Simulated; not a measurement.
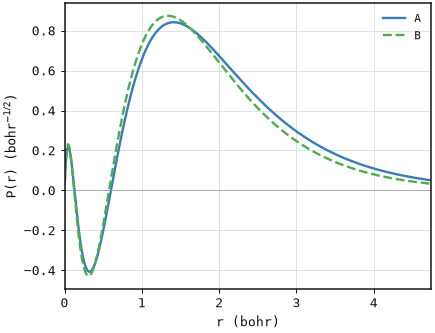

Two nuclei with the same 16 electrons, [Ne] 3s2 3p4 (3p1/2: 2, 3p3/2: 2), were computed: S; Z = 16.5 with 16 electrons. Level of theory: Dirac Kohn-Sham, PBE, spin-unpolarised, spherical densities, point nucleus. Computed with the in-house radial solver.

The plot shows P(r) = r R(r) of the 3s orbital in both runs (large components where relativistic).

### Which curve belongs to which run?

A is S (⟨r⟩ = 1.69 bohr, eigenvalue −17.2 eV); B is Z = 16.5 with 16 electrons (⟨r⟩ = 1.59 bohr, eigenvalue −24.2 eV). The larger nuclear charge pulls the orbital in.

Two timed runs behind this needed 0.1 s of wall time each, on one thread (processor not recorded).
